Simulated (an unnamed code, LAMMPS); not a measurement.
# A frame of liquid Al2O3 from 2400 K (105 atoms): geometry optimisation, part 2 of 3

Aim: bring a frame of liquid Al2O3 from 2400 K (105 atoms) to a nearby minimum of the energy and see what moves.

unnamed code; Kohn-Sham DFT, r2SCAN, PAW (set soft_2), plane waves.

The cell: 42 Al and 63 O. The network of bonds at the start is that of the classical potential that made the cell. Sampling is at Γ alone, for a cell whose shortest periodic width is 11 Å.

So far. Step 3 (Single point at the start): Neighbours are counted within 2.49 Å (O-Al).

## 4. Relaxation

The atoms are relaxed in the fixed cell, aiming at the force tolerance of the input.

Input file input.yaml:

```yaml
crystal:
  lattice:
    - [10.6756, 0.0, 0.0]
    - [0.0, 10.6756, 0.0]
    - [0.0, 0.0, 10.6756]
  atoms:
    [... the 105 atom lines of step 3 ...]
kpoints:
  mp_grid: { grid: [1, 1, 1] }
hamiltonian:
  xc: r2scan
scf:
  occupations: { method: fermi_dirac, width: 0.207 }
output:
  forces: true
relax:
  f_tol: 0.05
  max_steps: 200
```

Command:

```bash
> dft run input.yaml --threads 4 --pin off --max-ram 8192MiB --backend cpu --events-out ev --progress --plain --runs-dir out
```

Numbers of over 12 decimals in the logs are rounded to 6 here.

Output:

```text
[...]
Crystal: 105 atoms, lattice volume = 1216.681 Å³
Basis set: ecut = 500 eV, 31031 PW (Γ), exchange–correlation on 320×320×320 points (64 copies of the dense FFT grid, shifted against one another)
Bands: 372, of which v1, the nominal top of the filled ones, is band 252 counted from 1 (251 counted from 0)
Symmetry: 1 space group operations
[...]
k-points: 1
[...]
SCF iter   1: F=—  HF=-58625.105641 eV  |F-HF|=—  |Δ(HF+E_count)|=         —  Δρ=9.15e-3  dr2=1.34e0  dr2_τ=6.67e0  ethr=1.77e-3  ⟨swp⟩=5.0  Hψ=1579  notcnv=0  defer=56
[...]
SCF iter   7: F=-58628.297894 eV  HF=-58628.297897 eV  |F-HF|=2.63e-6  |Δ(HF+E_count)|=   8.82e-6  Δρ=3.37e-5  dr2=1.26e-5  dr2_τ=1.62e-6  ethr=1.24e-8  ⟨swp⟩=3.0  Hψ=1126  notcnv=0
SCF 1 converged in 7 iterations: F = -58628.297894 eV  dr2 = 1.26e-5
[...]
relax step   1: F+E_penalty+E_count = -58628.29789406 eV  Δ(F+E_penalty+E_count) = +0.000e0 eV  max|allowed force component| = 1.206e1 eV/Å  Δτ_max = 0.0000 Å  (7 SCF iters, dr2 threshold 6.25e-5 eV, accepted)
[...]
relax step   2: F+E_penalty+E_count = -58647.03294197 eV  Δ(F+E_penalty+E_count) = -1.874e1 eV  max|allowed force component| = 6.195e0 eV/Å  Δτ_max = 0.1989 Å  (7 SCF iters, dr2 threshold 1.00e-4 eV, accepted)
[...]
relax step   3: F+E_penalty+E_count = -58660.57494787 eV  Δ(F+E_penalty+E_count) = -1.354e1 eV  max|allowed force component| = 2.114e0 eV/Å  Δτ_max = 0.1985 Å  (7 SCF iters, dr2 threshold 1.00e-4 eV, accepted)
relax step   4: F+E_penalty+E_count = -58666.18794273 eV  Δ(F+E_penalty+E_count) = -5.613e0 eV  max|allowed force component| = 1.436e0 eV/Å  Δτ_max = 0.1949 Å  (7 SCF iters, dr2 threshold 1.00e-4 eV, accepted)
relax step   5: F+E_penalty+E_count = -58668.45813686 eV  Δ(F+E_penalty+E_count) = -2.270e0 eV  max|allowed force component| = 1.487e0 eV/Å  Δτ_max = 0.1959 Å  (7 SCF iters, dr2 threshold 1.00e-4 eV, accepted)
relax step   6: F+E_penalty+E_count = -58670.24013986 eV  Δ(F+E_penalty+E_count) = -1.782e0 eV  max|allowed force component| = 1.169e0 eV/Å  Δτ_max = 0.2000 Å  (7 SCF iters, dr2 threshold 1.00e-4 eV, accepted)
relax step   7: F+E_penalty+E_count = -58671.61936930 eV  Δ(F+E_penalty+E_count) = -1.379e0 eV  max|allowed force component| = 9.885e-1 eV/Å  Δτ_max = 0.1926 Å  (6 SCF iters, dr2 threshold 1.00e-4 eV, accepted)
relax step   8: F+E_penalty+E_count = -58672.56892825 eV  Δ(F+E_penalty+E_count) = -9.496e-1 eV  max|allowed force component| = 1.059e0 eV/Å  Δτ_max = 0.1953 Å  (7 SCF iters, dr2 threshold 1.00e-4 eV, accepted)
relax step   9: F+E_penalty+E_count = -58673.18360347 eV  Δ(F+E_penalty+E_count) = -6.147e-1 eV  max|allowed force component| = 9.500e-1 eV/Å  Δτ_max = 0.2000 Å  (6 SCF iters, dr2 threshold 1.00e-4 eV, accepted)
relax step  10: F+E_penalty+E_count = -58673.67837662 eV  Δ(F+E_penalty+E_count) = -4.948e-1 eV  max|allowed force component| = 1.298e0 eV/Å  Δτ_max = 0.1949 Å  (6 SCF iters, dr2 threshold 1.00e-4 eV, accepted)
relax step  11: F+E_penalty+E_count = -58674.13564405 eV  Δ(F+E_penalty+E_count) = -4.573e-1 eV  max|allowed force component| = 1.309e0 eV/Å  Δτ_max = 0.2000 Å  (6 SCF iters, dr2 threshold 1.00e-4 eV, accepted)
relax step  12: F+E_penalty+E_count = -58674.60037809 eV  Δ(F+E_penalty+E_count) = -4.647e-1 eV  max|allowed force component| = 5.037e-1 eV/Å  Δτ_max = 0.1947 Å  (6 SCF iters, dr2 threshold 1.00e-4 eV, accepted)
relax step  13: F+E_penalty+E_count = -58675.18249435 eV  Δ(F+E_penalty+E_count) = -5.821e-1 eV  max|allowed force component| = 3.643e-1 eV/Å  Δτ_max = 0.2000 Å  (7 SCF iters, dr2 threshold 3.76e-5 eV, accepted)
relax step  14: F+E_penalty+E_count = -58675.58280473 eV  Δ(F+E_penalty+E_count) = -4.003e-1 eV  max|allowed force component| = 4.105e-1 eV/Å  Δτ_max = 0.2000 Å  (7 SCF iters, dr2 threshold 1.97e-5 eV, accepted)
relax step  15: F+E_penalty+E_count = -58675.87291082 eV  Δ(F+E_penalty+E_count) = -2.901e-1 eV  max|allowed force component| = 4.094e-1 eV/Å  Δτ_max = 0.1950 Å  (6 SCF iters, dr2 threshold 8.81e-5 eV, accepted)
relax step  16: F+E_penalty+E_count = -58676.11781168 eV  Δ(F+E_penalty+E_count) = -2.449e-1 eV  max|allowed force component| = 2.306e-1 eV/Å  Δτ_max = 0.2000 Å  (6 SCF iters, dr2 threshold 1.00e-4 eV, accepted)
relax step  17: F+E_penalty+E_count = -58676.35615151 eV  Δ(F+E_penalty+E_count) = -2.383e-1 eV  max|allowed force component| = 2.814e-1 eV/Å  Δτ_max = 0.2000 Å  (7 SCF iters, dr2 threshold 1.69e-5 eV, accepted)
relax step  18: F+E_penalty+E_count = -58676.54778804 eV  Δ(F+E_penalty+E_count) = -1.916e-1 eV  max|allowed force component| = 4.720e-1 eV/Å  Δτ_max = 0.1949 Å  (7 SCF iters, dr2 threshold 2.51e-5 eV, accepted)
relax step  19: F+E_penalty+E_count = -58676.78807231 eV  Δ(F+E_penalty+E_count) = -2.403e-1 eV  max|allowed force component| = 4.232e-1 eV/Å  Δτ_max = 0.2000 Å  (6 SCF iters, dr2 threshold 1.00e-4 eV, accepted)
relax step  20: F+E_penalty+E_count = -58677.06820756 eV  Δ(F+E_penalty+E_count) = -2.801e-1 eV  max|allowed force component| = 6.684e-1 eV/Å  Δτ_max = 0.1944 Å  (6 SCF iters, dr2 threshold 1.00e-4 eV, accepted)
relax step  21: F+E_penalty+E_count = -58677.14646732 eV  Δ(F+E_penalty+E_count) = -7.826e-2 eV  max|allowed force component| = 1.200e0 eV/Å  Δτ_max = 0.1954 Å  (6 SCF iters, dr2 threshold 1.00e-4 eV, accepted)
relax step  22: F+E_penalty+E_count = -58677.56193237 eV  Δ(F+E_penalty+E_count) = -4.155e-1 eV  max|allowed force component| = 6.058e-1 eV/Å  Δτ_max = 0.2000 Å  (6 SCF iters, dr2 threshold 1.00e-4 eV, accepted)
relax step  23: F+E_penalty+E_count = -58677.95237851 eV  Δ(F+E_penalty+E_count) = -3.904e-1 eV  max|allowed force component| = 7.411e-1 eV/Å  Δτ_max = 0.2000 Å  (6 SCF iters, dr2 threshold 9.35e-5 eV, accepted)
relax step  24: F+E_penalty+E_count = -58678.31094704 eV  Δ(F+E_penalty+E_count) = -3.586e-1 eV  max|allowed force component| = 3.503e-1 eV/Å  Δτ_max = 0.1950 Å  (6 SCF iters, dr2 threshold 1.00e-4 eV, accepted)
relax step  25: F+E_penalty+E_count = -58678.58055953 eV  Δ(F+E_penalty+E_count) = -2.696e-1 eV  max|allowed force component| = 2.435e-1 eV/Å  Δτ_max = 0.2000 Å  (7 SCF iters, dr2 threshold 2.74e-5 eV, accepted)
relax step  26: F+E_penalty+E_count = -58678.69835033 eV  Δ(F+E_penalty+E_count) = -1.178e-1 eV  max|allowed force component| = 9.872e-2 eV/Å  Δτ_max = 0.2000 Å  (7 SCF iters, dr2 threshold 1.32e-5 eV, accepted)
relax step  27: F+E_penalty+E_count = -58678.77678109 eV  Δ(F+E_penalty+E_count) = -7.843e-2 eV  max|allowed force component| = 1.261e-1 eV/Å  Δτ_max = 0.2000 Å  (9 SCF iters, accepted)
relax step  28: F+E_penalty+E_count = -58678.76142721 eV  Δ(F+E_penalty+E_count) = +1.535e-2 eV  max|allowed force component| = 4.466e-1 eV/Å  Δτ_max = 0.1925 Å  (8 SCF iters, dr2 threshold 2.61e-6 eV, rejected (line search))
relax step  29: F+E_penalty+E_count = -58678.82195012 eV  Δ(F+E_penalty+E_count) = -4.517e-2 eV  max|allowed force component| = 7.519e-2 eV/Å  Δτ_max = 0.0962 Å  (8 SCF iters, accepted)
relax step  30: F+E_penalty+E_count = -58678.82473893 eV  Δ(F+E_penalty+E_count) = -2.789e-3 eV  max|allowed force component| = 2.515e-1 eV/Å  Δτ_max = 0.0975 Å  (9 SCF iters, accepted)
relax step  31: F+E_penalty+E_count = -58678.85580258 eV  Δ(F+E_penalty+E_count) = -3.106e-2 eV  max|allowed force component| = 1.230e-1 eV/Å  Δτ_max = 0.1500 Å  (6 SCF iters, dr2 threshold 2.25e-5 eV, accepted)
relax step  32: F+E_penalty+E_count = -58678.93201729 eV  Δ(F+E_penalty+E_count) = -7.621e-2 eV  max|allowed force component| = 2.852e-1 eV/Å  Δτ_max = 0.2000 Å  (8 SCF iters, dr2 threshold 3.62e-6 eV, accepted)
relax step  33: F+E_penalty+E_count = -58678.97348648 eV  Δ(F+E_penalty+E_count) = -4.147e-2 eV  max|allowed force component| = 2.866e-1 eV/Å  Δτ_max = 0.0896 Å  (6 SCF iters, dr2 threshold 1.95e-5 eV, accepted)
relax step  34: F+E_penalty+E_count = -58679.11408610 eV  Δ(F+E_penalty+E_count) = -1.406e-1 eV  max|allowed force component| = 3.775e-1 eV/Å  Δτ_max = 0.1951 Å  (6 SCF iters, dr2 threshold 8.21e-5 eV, accepted)
relax step  35: F+E_penalty+E_count = -58679.14598387 eV  Δ(F+E_penalty+E_count) = -3.190e-2 eV  max|allowed force component| = 1.046e0 eV/Å  Δτ_max = 0.1908 Å  (6 SCF iters, dr2 threshold 1.00e-4 eV, accepted)
relax step  36: F+E_penalty+E_count = -58679.27017573 eV  Δ(F+E_penalty+E_count) = -1.242e-1 eV  max|allowed force component| = 2.132e-1 eV/Å  Δτ_max = 0.2000 Å  (6 SCF iters, dr2 threshold 1.00e-4 eV, accepted)
relax step  37: F+E_penalty+E_count = -58679.28398849 eV  Δ(F+E_penalty+E_count) = -1.381e-2 eV  max|allowed force component| = 7.270e-2 eV/Å  Δτ_max = 0.1161 Å  (8 SCF iters, dr2 threshold 2.84e-6 eV, accepted)
[...]
relax step  38: F+E_penalty+E_count = -58679.28698898 eV  Δ(F+E_penalty+E_count) = -3.000e-3 eV  max|allowed force component| = 1.106e-2 eV/Å  Δτ_max = 0.0339 Å  (8 SCF iters, accepted)
[...]
SCF iter   2: F=-58679.286989 eV  HF=-58679.286989 eV  |F-HF|=2.93e-9  |Δ(HF+E_count)|=   3.51e-9  Δρ=4.81e-7  dr2=2.84e-9  dr2_τ=2.37e-10  ethr=1.74e-12  ⟨swp⟩=2.0  Hψ=628  notcnv=0
SCF 39 converged in 2 iterations: F = -58679.286989 eV  dr2 = 2.84e-9
SCF converged after 2 iterations
Free energy (F): -58679.286989 eV
[...]
Internal energy: -58679.286121 eV  (E = F + TS)
E sigma→0 (E₀):  -58679.286555 eV
Entropy (-TS):   -0.000868 eV (-0.008 meV/atom)
Fermi energy:    6.290178 eV
[...]
--- Forces (eV/Å), atoms counted from 1 ---
  atom   1  Al     0.00342223     0.00210898    -0.00230682
  atom   2  Al     0.00170914    -0.00134850    -0.00139912
  atom   3  Al    -0.00214442     0.00830398    -0.00106459
  atom   4  Al     0.00459077    -0.00305325    -0.00122337
  atom   5  Al    -0.00228827    -0.00288337    -0.00115640
  atom   6  Al     0.00277373     0.00266414     0.00600905
  atom   7  Al    -0.00467901     0.00606921    -0.00518141
  atom   8  Al    -0.00467414     0.00463317    -0.00063951
  atom   9  Al    -0.00595335    -0.00022326     0.00232989
  atom  10  Al    -0.00194365    -0.00360313    -0.00678287
  atom  11  Al     0.00290254    -0.00242695     0.00299248
  atom  12  Al    -0.00038223    -0.00247121     0.00087650
  atom  13  Al    -0.00008999     0.00131733     0.00199610
  atom  14  Al     0.00010652    -0.00023594    -0.00042472
[...]
atom 104  O     -0.00141834     0.00174526     0.00083722
  atom 105  O      0.00195223     0.00337631    -0.00045516
  max |Σ_I F_I| component: 2.95e-4 eV/Å
--- Relaxed structure (38 steps of the walk, 37 accepted, 0 SCFs on fresh bases) ---
  F+E_penalty+E_count = -58679.28698898 eV   max|allowed force component| = 1.106e-2 eV/Å
  atoms:
    - { symbol: Al, position: [0.677963, 0.913904, 0.492046] }
    - { symbol: Al, position: [0.747086, 0.249838, 0.165574] }
    - { symbol: Al, position: [0.263616, 0.631586, 0.170866] }
    - { symbol: Al, position: [0.125180, 0.406342, 0.261995] }
[...]
- { symbol: O, position: [0.998637, 0.904098, 0.401010] }
```

Elapsed: 18 min, on 4 threads of Arm Neoverse V1, shared host; peak memory 3.1 GiB.

Step by step (22 of 38):

```csv
step,energy less that of the first step (eV),largest force component (eV/Å)
1,0.0000,12.0569
3,-32.2771,2.1142
5,-40.1602,1.4865
6,-41.9422,1.1692
8,-44.2710,1.0594
10,-45.3805,1.2977
12,-46.3025,0.5037
13,-46.8846,0.3643
15,-47.5750,0.4094
17,-48.0583,0.2814
19,-48.4902,0.4232
20,-48.7703,0.6684
22,-49.2640,0.6058
24,-50.0131,0.3503
26,-50.4005,0.0987
27,-50.4789,0.1261
29,-50.5241,0.0752
31,-50.5579,0.1230
33,-50.6756,0.2866
34,-50.8162,0.3775
36,-50.9723,0.2132
38,-50.9891,0.0111
```

Relaxation step 28 was tried and not accepted.

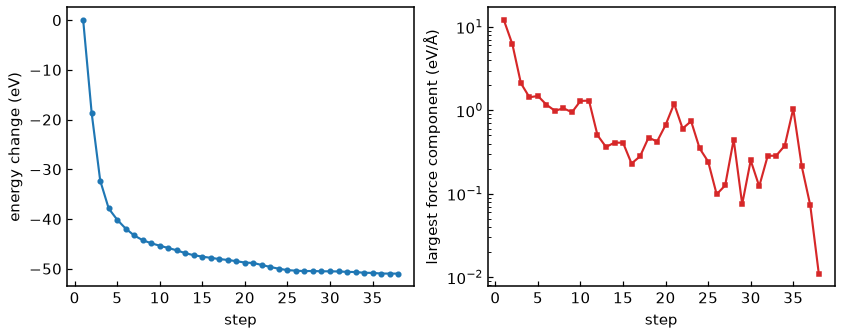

Energy and largest force along the relaxation.

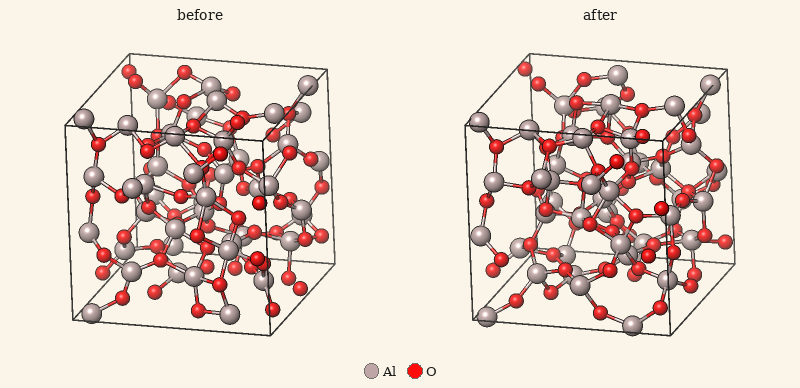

The structure before and after the relaxation, drawn at the same scale. Bonds to atoms that aren't drawn are left out.

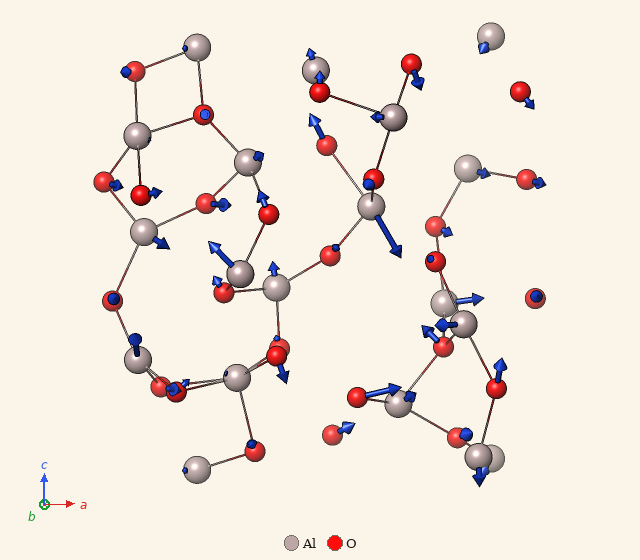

Displacements in the relaxation, scaled; the longest in the cell stands for 1.56 Å. Drawn is a slice 4 Å thick, seen along the normal of the ac plane. Bonds to atoms that aren't drawn are left out.

The atoms that moved most (Å):

```csv
atom,dx,dy,dz,length
Al1,0.771,0.291,-1.328,1.563
Al25,-0.166,-1.110,0.733,1.341
O70,-1.003,0.190,0.851,1.329
O66,-0.983,-0.709,0.217,1.231
O97,1.087,-0.329,0.283,1.171
Al2,-1.059,-0.058,-0.494,1.170
O103,-1.095,-0.138,0.243,1.130
Al8,0.984,-0.448,-0.172,1.095
```

The relaxation changed the energy by -486 meV/atom, and atoms moved by 0.64 Å r.m.s., 1.6 Å at most.

## 5. Distances and neighbours after relaxation

Bonds before and after, by the cutoffs listed below:

```csv
pair,bonds before,bonds after,mean before (Å),mean after (Å),spread before (Å),spread after (Å)
O-Al,176,184,1.862,1.826,0.194,0.084
```

Density 2.92 g/cm³, 11.59 Å³ an atom.

g(r), total and by pair (bins of 0.2 Å):

```csv
r (Å),total,O-O,O-Al,Al-Al
1.60,0.06,0.00,0.13,0.00
1.80,4.11,0.00,8.57,0.00
2.00,0.68,0.00,1.41,0.00
2.20,0.02,0.00,0.04,0.00
2.40,0.25,0.70,0.00,0.00
2.60,0.73,1.60,0.14,0.55
2.80,1.46,2.92,0.30,1.66
3.00,1.35,2.29,0.37,2.17
3.20,1.10,1.28,0.43,2.76
3.40,0.93,0.68,0.96,1.41
3.60,0.85,0.52,1.21,0.47
3.80,0.93,0.44,1.43,0.53
4.00,1.01,0.68,1.37,0.65
4.20,1.02,0.51,1.50,0.68
4.40,1.08,0.76,1.44,0.74
4.60,1.02,0.96,1.17,0.70
4.80,0.97,1.18,0.84,0.91
5.00,1.02,1.36,0.68,1.25
5.20,0.98,1.32,0.60,1.40
```

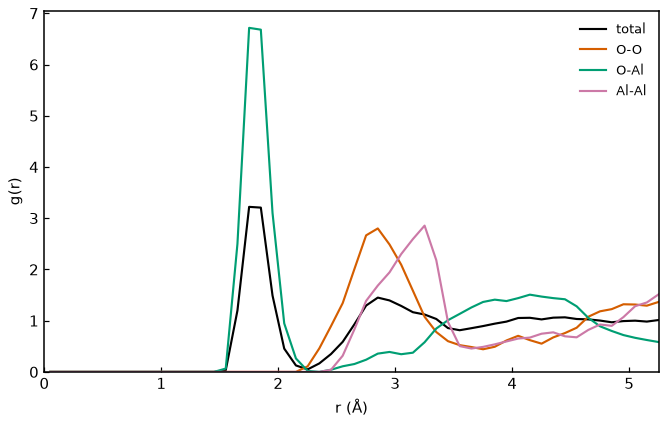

Pair distribution functions, lightly smoothed.

Bonds by pair of elements; cutoffs follow the first minimum of g(r), held within bounds set by covalent radii, and pairs that aren't listed don't count as bonded:

```csv
pair A-B,cutoff (Å),bonds,mean length (Å),spread (Å),shortest (Å),B about A,A about B
O-Al,2.33,184,1.83,0.084,1.68,2.92,4.38
```

How many atoms have how many bonded neighbours:

```csv
element,mean,2,3,4,5,6
Al,4.38,0,0,27,14,1
O,2.92,7,54,2,0,0
```

Bond angles, per cent of each kind in bins of 5°:

```csv
angle (°),O-Al-O,Al-O-Al
75–80,5.1,0.0
80–85,7.6,0.0
85–90,7.9,3.3
90–95,6.3,9.4
95–100,11.0,8.8
100–105,13.2,7.7
105–110,11.7,5.5
110–115,8.5,9.4
115–120,8.8,9.4
120–125,4.1,11.0
125–130,4.1,12.7
130–135,2.5,8.8
135–140,1.6,6.6
140–145,0.9,2.8
145–150,0.3,1.7
150–155,1.3,1.1
155–160,0.6,0.6
160–165,0.9,1.1
165–170,2.5,0.0
170–175,0.9,0.0
```

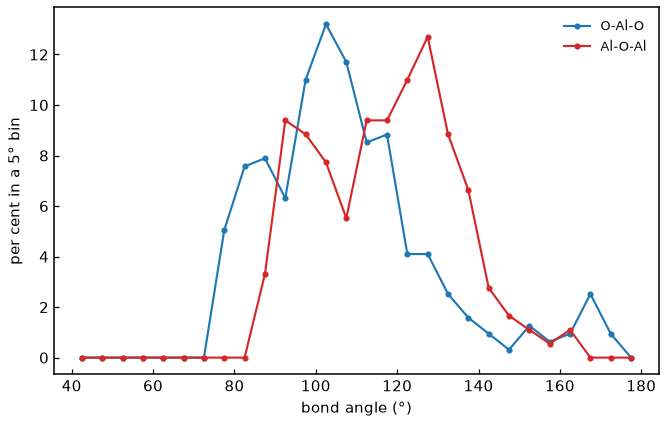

Distributions of the most common bond angles.

Bond angles (no mean is given where the spread exceeds 20°):

```csv
angle,count,mean (°),spread (°)
O-Al-O,317,-,-
Al-O-Al,181,117,16.8
```

Oxygen atoms by the number of network formers (Si, P, Ge, B, Al, As, Ga) bound to them:

```csv
network formers bound to O,O atoms,per cent
0,0,0
1,0,0
2,7,11.1
3,54,85.7
4,2,3.2
```

Network units: each former by its oxygen neighbours and how many of them bridge to another former:

```csv
former,O neighbours,bridging O,atoms
Al,4,4,27
Al,5,5,14
Al,6,6,1
```

Bond length by coordination (bonds to H left out):

```csv
element,coordination,atoms,mean bond length (Å)
Al,4,27,1.78
Al,5,14,1.88
Al,6,1,1.95
O,2,7,1.73
O,3,54,1.83
O,4,2,1.96
```

Rings of the network by King's shortest-path rule, up to 12 atoms, one path for each pair of neighbours; H, halogens, alkali and alkaline-earth atoms are left out, and the last column divides by all other atoms, bonded or not:

```csv
ring size (atoms),rings,per network atom
4,23,0.219
6,46,0.438
8,91,0.867
10,29,0.276
12,1,0.01
```

For some of the pairs, g(r) has its first main peak near 2.8 Å (O-O), 1.8 Å (O-Al) and 3.2 Å (Al-Al). Counting bonds as in the table, 64 % of Al atoms have 4 and 86 % of O atoms have 3 bonded neighbours. 11 % of the oxygens bridge two formers (Al) and 0 % are non-bridging; 86 % join three; 3 % join four. The commonest Al unit has 4 oxygens, 4 of them shared with other formers (27 of 42 atoms). Bonds at O atoms with 2 neighbours average 1.73 Å, against 1.83 Å at those with 3. Rings of 8 atoms are the most common (48 % of those counted); sizes run from 4 to 12, where the search stops.

(Continued in part 3 of 3.)

[Logs are printed without paths, hosts, clocks, repeated set-up lines and the standing remarks that a program may print on its own settings, such as how far it seeks lower states.]

[Hosts, paths, dates, database ids (printed as entryN), source tags and the programs' standing remarks are cut or masked in the printed files.]
